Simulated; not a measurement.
# H on a two-dimensional sheet of TiSe₂ of the 1T type: a line through an energy map, part 2 of 2

Aim: follow the energy of H on a two-dimensional sheet of TiSe₂ of the 1T type (3 atoms of substrate and one adsorbate in a 1 × 1 cell) along one coordinate, height of H4 above the plane of Se2, with the other held at position of H4 along the long diagonal of the hexagonal surface cell, from above Se2 = 3.35 Å.

DFT PBE+D3(BJ), scalar-relativistic, plane waves, PAW.

**6. Point (3.35 Å, 1.67 Å)**

input.yaml reads:

```yaml
crystal:
  lattice:
    - [3.4841060086, 0.0, 0.0]
    - [-1.7420530043, 3.0173243129, 0.0]
    - [0.0, 0.0, 20.1284963018]
  atoms:
    - { symbol: Ti, position: [0.0, 0.0, 0.2764363551] }
    - { symbol: Se, position: [0.3333333333, 0.6666666667, 0.3541494702] }
    - { symbol: Se, position: [0.6666666667, 0.3333333333, 0.1987232399] }
    - { symbol: H, position: [0.8888888889, 0.1111111111, 0.4371164229], spin: 1.0 }
basis:
  ecutwfc: 420
kpoints:
  mp_grid: { grid: [9, 9, 1] }
hamiltonian:
  xc: pbe
  dispersion: d3bj
scf:
  occupations: { method: gaussian, width: 0.1 }
output:
  forces: true
  eigenvalues: true
  populations: true
magnetization:
  spin_polarized: true
efield:
  axis: 3
  dipole_correction: true
  ramp_width: 0.04
```

The run is started by

```
> dft run input.yaml --threads 1 --pin off --max-ram 3072MiB --backend cpu --events-out ev --progress --plain --runs-dir out
```

The program printed, shortened:

```text
Warning: RAYON_NUM_THREADS=1 ignored (pool sized by the plan → 1); use --threads N
[...]
Pseudopotentials: kind: paw
Pseudopotential: Ti, paw, valence charge 12, recommended cutoff 420 eV (normal), Ti.paw
Pseudopotential: Se, paw, valence charge 16, recommended cutoff 420 eV (normal), Se.paw
Pseudopotential: H, paw, valence charge 1, recommended cutoff 420 eV (normal), H.paw
Functional definition: PBE
[...]
Crystal: 4 atoms, lattice volume = 211.604 Å³
Basis set: ecut = 420 eV, 4117 PW (Γ), exchange–correlation on 48×48×270 points (8 copies of the dense FFT grid, shifted against one another)
Bands: 28, of which v1, the nominal top of the filled ones, is band 23 counted from 1 (22 counted from 0)
Symmetry: 2 space group operations
k-points: 25 of 81 (time reversal used)
[...]
Starting moments: Σ|m| = 1 μB on 1 of 4 sites
[...]
Free energy (F): -13455.841804 eV
[...]
E sigma→0 (E₀):  -13455.838293 eV
Entropy (-TS):   -0.007023 eV (-1.756 meV/atom)
Fermi energy:    -0.698526 eV
Dipole field:    D = -0.011817 V/Å  (p = -0.013818 e·Å, saw-weighted, corrected)
Work function:   Φ+ = 5.5526 eV   Φ− = 5.3147 eV
Levels:          The Fermi level and band energies are counted from a zero that moves with the ramp; work functions are not
[...]
--- Forces (eV/Å), atoms counted from 1 ---
  atom   1  Ti     0.10199951    -0.05888944    -0.27037472
  atom   2  Se     0.02667567    -0.01540120     0.35859389
  atom   3  Se    -0.01303619     0.00752645     0.08067400
  atom   4  H     -0.11563676     0.06676291    -0.16887774
[...]
--- Band table (eV; the first three rows and the last of 50) ---
[...]
--- Löwdin populations: 4 sites ---
  site symbol       q [e]    m [muB]
     0     Ti     11.3077     0.2201
     1     Se     16.2301    -0.0332
     2     Se     16.2713     0.0058
     3      H      1.0252     0.7582
  spilling = 0.003682 (of n_electrons = 45.000000)
```

It took 36 s on 1 thread of Arm Neoverse V2, shared host; peak memory 0.54 GiB.

From the log: work function 5.55 eV (top face), 5.31 eV (bottom face); dipole along +c -0.014 e·Å per cell.

**7. The run at (3.35 Å, 2.07 Å)**

Changes to input.yaml since step 6:

```diff
@@ -9,3 +9,3 @@
     - { symbol: Se, position: [0.6666666667, 0.3333333333, 0.1987232399] }
-    - { symbol: H, position: [0.8888888889, 0.1111111111, 0.4371164229], spin: 1.0 }
+    - { symbol: H, position: [0.8888888889, 0.1111111111, 0.4569887469], spin: 1.0 }
 basis:
```

The run is started by

```
> dft run input.yaml --threads 1 --pin off --max-ram 3072MiB --backend cpu --events-out ev --progress --plain --runs-dir out
```

The program printed, shortened:

```text
Warning: RAYON_NUM_THREADS=1 ignored (pool sized by the plan → 1); use --threads N
[...]
[... 5 set-up lines as earlier in the session ...]
[...]
Crystal: 4 atoms, lattice volume = 211.604 Å³
Basis set: ecut = 420 eV, 4117 PW (Γ), exchange–correlation on 48×48×270 points (8 copies of the dense FFT grid, shifted against one another)
Bands: 28, of which v1, the nominal top of the filled ones, is band 23 counted from 1 (22 counted from 0)
[... 1 set-up line as earlier in the session ...]
k-points: 25 of 81 (time reversal used)
[...]
Starting moments: Σ|m| = 1 μB on 1 of 4 sites
[...]
Free energy (F): -13455.802306 eV
[...]
E sigma→0 (E₀):  -13455.799331 eV
Entropy (-TS):   -0.005950 eV (-1.487 meV/atom)
Fermi energy:    -0.740007 eV
Dipole field:    D = -0.011907 V/Å  (p = -0.013924 e·Å, saw-weighted, corrected)
Work function:   Φ+ = 5.5886 eV   Φ− = 5.3491 eV
Levels:          The Fermi level and band energies are counted from a zero that moves with the ramp; work functions are not
[...]
--- Forces (eV/Å), atoms counted from 1 ---
  atom   1  Ti     0.01587972    -0.00916816    -0.04523804
  atom   2  Se     0.01487820    -0.00858993     0.07585135
  atom   3  Se    -0.00122118     0.00070505     0.03430629
  atom   4  H     -0.02953627     0.01705278    -0.06490983
[...]
--- Band table (eV; the first three rows and the last of 50) ---
[...]
--- Löwdin populations: 4 sites ---
  site symbol       q [e]    m [muB]
     0     Ti     11.2946     0.1120
     1     Se     16.2538    -0.0208
     2     Se     16.2754     0.0132
     3      H      1.0163     0.8974
  spilling = 0.003553 (of n_electrons = 45.000000)
```

It took 36 s on 1 thread of Arm Neoverse V2, shared host; peak memory 0.54 GiB.

From the log: work function 5.59 eV (top face), 5.35 eV (bottom face); dipole along +c -0.014 e·Å per cell.

**8. Point (3.35 Å, 2.57 Å)**

Changes to input.yaml since step 7:

```diff
@@ -9,3 +9,3 @@
     - { symbol: Se, position: [0.6666666667, 0.3333333333, 0.1987232399] }
-    - { symbol: H, position: [0.8888888889, 0.1111111111, 0.4569887469], spin: 1.0 }
+    - { symbol: H, position: [0.8888888889, 0.1111111111, 0.4818291519], spin: 1.0 }
 basis:
```

The run is started by

```
> dft run input.yaml --threads 1 --pin off --max-ram 3072MiB --backend cpu --events-out ev --progress --plain --runs-dir out
```

The program printed, shortened:

```text
[...]
SCF converged after 13 iterations
Magnetization: 1.0051 μB (23.0025 up, 21.9975 down)
Absolute magnetization: 1.0196 μB (∫|ρ↑−ρ↓|, with the PAW one-centre terms)
Spin contamination: 0.0253 ħ² per cell (⟨S²⟩ above its minimum at these occupations)
Per-site moments (μB) at R_I (Å): [(0.02664125041354314, 1.05112283524132), (0.007757983762283493, 1.05112283524132), (0.004217634854386777, 1.0511228357510158), (0.8668407474085522, 1.2881660253261855)]
Free energy (F): -13455.775369 eV
[...]
E sigma→0 (E₀):  -13455.772182 eV
Entropy (-TS):   -0.006373 eV (-1.593 meV/atom)
Fermi energy:    -0.680900 eV
Dipole field:    D = -0.004674 V/Å  (p = -0.005465 e·Å, saw-weighted, corrected)
Work function:   Φ+ = 5.4371 eV   Φ− = 5.3430 eV
Levels:          The Fermi level and band energies are counted from a zero that moves with the ramp; work functions are not
[...]
--- Forces (eV/Å), atoms counted from 1 ---
  atom   1  Ti    -0.00032286     0.00018640     0.00574837
  atom   2  Se     0.00331354    -0.00191308     0.01446838
  atom   3  Se     0.00018848    -0.00010882     0.02763356
  atom   4  H     -0.00317879     0.00183528    -0.04784242
[...]
--- Band table (eV; the first three rows and the last of 50) ---
[...]
--- Löwdin populations: 4 sites ---
  site symbol       q [e]    m [muB]
     0     Ti     11.2898     0.0376
     1     Se     16.2710    -0.0102
     2     Se     16.2768     0.0076
     3      H      1.0047     0.9654
  spilling = 0.003505 (of n_electrons = 45.000000)
```

Wall time 36 s (1 thread of Arm Neoverse V2, shared host); peak memory 0.54 GiB.

From the log: work function 5.44 eV (top face), 5.34 eV (bottom face); dipole along +c -0.005 e·Å per cell.

**9. Grid point (3.35 Å, 3.27 Å)**

Changes to input.yaml since step 8:

```diff
@@ -9,3 +9,3 @@
     - { symbol: Se, position: [0.6666666667, 0.3333333333, 0.1987232399] }
-    - { symbol: H, position: [0.8888888889, 0.1111111111, 0.4818291519], spin: 1.0 }
+    - { symbol: H, position: [0.8888888889, 0.1111111111, 0.5166057189], spin: 1.0 }
 basis:
```

The run is started by

```
> dft run input.yaml --threads 1 --pin off --max-ram 3072MiB --backend cpu --events-out ev --progress --plain --runs-dir out
```

The program printed, shortened:

```text
[...]
this state was not tested for a lower state beside it, because the mixer in use, unlike msr1, does not test its closes by its own steps (another_mixer; see scf.mixing.algorithm and scf.lower_state_search)
SCF converged after 19 iterations
an eigenvalue changed by more than its tolerance at an iteration that met the thresholds in force, so the SCF went on 4 times, its first undamped step at iteration 14: the last check found none over its tolerance
Magnetization: 1.0010 μB (23.0005 up, 21.9995 down)
Absolute magnetization: 1.0061 μB (∫|ρ↑−ρ↓|, with the PAW one-centre terms)
Spin contamination: 0.0264 ħ² per cell (⟨S²⟩ above its minimum at these occupations)
Per-site moments (μB) at R_I (Å): [(0.005179543166847387, 1.05112283524132), (0.0029796181029682085, 1.05112283524132), (0.001389563663667963, 1.0511228357510158), (0.925588463168626, 1.4371937285383536)]
Free energy (F): -13455.745919 eV
[...]
E sigma→0 (E₀):  -13455.742678 eV
Entropy (-TS):   -0.006482 eV (-1.620 meV/atom)
Fermi energy:    -0.643588 eV
Dipole field:    D = -0.000221 V/Å  (p = -0.000258 e·Å, saw-weighted, corrected)
Work function:   Φ+ = 5.3457 eV   Φ− = 5.3413 eV
Levels:          The Fermi level and band energies are counted from a zero that moves with the ramp; work functions are not
[...]
--- Forces (eV/Å), atoms counted from 1 ---
  atom   1  Ti    -0.00062520     0.00036096     0.00842440
  atom   2  Se     0.00028101    -0.00016224     0.00208058
  atom   3  Se     0.00011058    -0.00006384     0.02496672
  atom   4  H      0.00023350    -0.00013481    -0.03547416
[...]
--- Band table (eV; the first three rows and the last of 50) ---
[...]
--- Löwdin populations: 4 sites ---
  site symbol       q [e]    m [muB]
     0     Ti     11.2879     0.0075
     1     Se     16.2773    -0.0035
     2     Se     16.2774     0.0025
     3      H      0.9992     0.9919
  spilling = 0.003516 (of n_electrons = 45.000000)
```

Wall time 52 s (1 thread of Arm Neoverse V2, shared host); peak memory 0.54 GiB.

Read from this run: work function 5.35 eV.

**10. Results**

The summary covers parts 1 to 2.

```
height of H4 above the plane of Se2 (Å)  step  energy (eV)  slope (eV per Å)  magnetic moment (μB per cell)  work function of the top face (eV)  dipole moment (e·Å)
                                  −0.30     3         0.84              −4.9                           0.00                                4.49                0.048
                                   0.19     –         0.00               0.3                           0.00                                4.23                0.055
                                   0.69     4         0.46               1.2                           0.00                                3.78                0.077
                                   1.18     5         0.94               0.6                           0.62                                4.70                0.022
                                   1.67     6         1.11               0.2                           0.97                                5.55               −0.014
                                   2.07     7         1.14               0.1                           1.01                                5.59               −0.014
                                   2.57     8         1.17               0.0                           1.01                                5.44               −0.005
                                   3.27     9         1.20               0.0                           1.00                                5.35                0.000
```

Energies count from the lowest point of the line. Rows without a step come from runs not printed here or follow by symmetry. Slopes come from the forces (and the stress, where the cell changes), not from differences of energies.

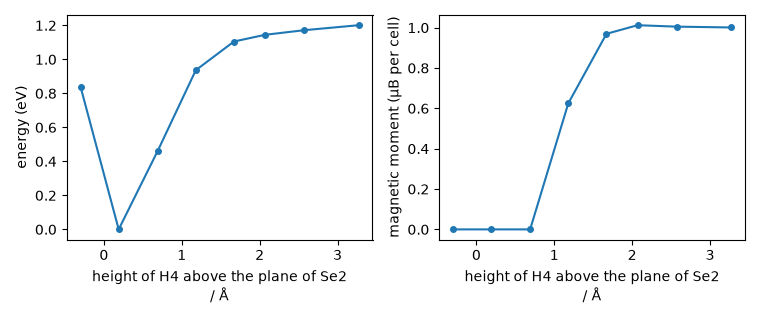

Energy and magnetic moment along the line.

What this shows: Along the line the energy is lowest at 0.19 Å. The highest point computed, at 3.27 Å, lies 1.20 eV above the lowest. This is one cut through a surface in two coordinates; it holds the lowest point sampled, which need not be a minimum. Between some neighbouring points the energy changes steeply, from close contacts of the rigid frames or a change of state; the map doesn't tell which. The host is rigid and the atom is kept to this plane, so wells and barriers of the map are not those of diffusion.
